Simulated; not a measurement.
**A correction line for B2PLYP/def2-TZVPP: vertical ionisation energy**

The vertical ionisation energy (cation less neutral) in eV of 7 molecular compounds of Zr: x at B2PLYP/def2-TZVPP, y at CCSD(T)/def2-TZVPP. Shapes, held fixed at every level: PBE0-D4/def2-TZVP. Flexible molecules stand in one conformer, not always the lowest. Programs: an electronic-structure code.

```
                                         molecule  x (eV)  y (eV)
    C2H7FO2SeZr (SMILES C[O][Zr]([OH])([F])[Se]C)    8.36    8.40
  C3H9F2NSeZr (SMILES C[Se][Zr]([F])([F])[N](C)C)    8.38    8.43
C3H9Cl2NOZr (SMILES CC[N](C)[Zr]([OH])([Cl])[Cl])    8.68    8.78
    C2H7ClO2SZr (SMILES C[O][Zr]([OH])([Cl])[S]C)    8.79    8.85
                                    Zr(CH3)(OH)I2    9.42       ?
                                    Zr(CH3)(OH)F2   10.09   10.14
      C3H5FO2Zr (SMILES C#[C][Zr]([OH])([F])[O]C)   10.10   10.20
```

**Question.** Fit y = c + s·x to the known rows and predict y for Zr(CH3)(OH)I2.

**Answer.** 
1. Means of the 6 rows: x = 9.0667, y = 9.133.
2. Σ(Δx)² = 3.3119, Σ(Δx·Δy) = 3.3486, so the slope is 3.3486/3.3119 = 1.0111.
3. Intercept: 9.133 − (1.0111) × 9.0667 = -0.034. The largest residual of the fit is 0.038.
4. Zr(CH3)(OH)I2: -0.034 + 1.0111 × 9.42 = 9.49 eV.

CCSD(T)/def2-TZVPP gives 9.63 eV, so the prediction is off by -0.14 eV, more than the largest residual. Uncorrected, B2PLYP/def2-TZVPP misses it by -0.21 eV, and the other rows by 0.07 on average. The line removes about 30 % of this miss. Left out in turn, the other rows are missed by 0.03 eV on average, so the withheld one doesn't follow the line. Cations run unrestricted. For atoms past krypton def2 sets carry core potentials with scalar relativity. Relativity is left out for Se. Outer-core shells of I, Se, Zr are correlated, in sets that cover them unevenly.

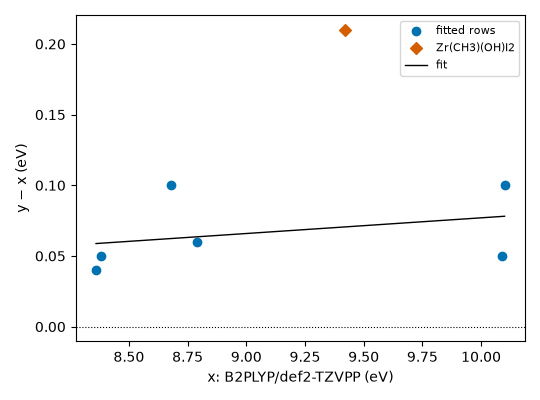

The correction y − x against x, with the fitted line and the withheld molecule.

Timing: 14 timed runs behind this (inputs of 9 to 17 atoms) took 3.2 to 31 s of wall time each (median 7 s), on 2 to 4 threads of AMD EPYC 7R13 (where recorded), plus one NVIDIA H100 GPU for 13 of the runs. Launch command of the longest: `dft run in.yaml --threads 4 --pin off --events-out ev --progress --plain --max-ram 46080MiB --backend cuda --devices 0, --max-vram 37GiB`. Some hosts and some GPUs were shared, and the program was a development build.
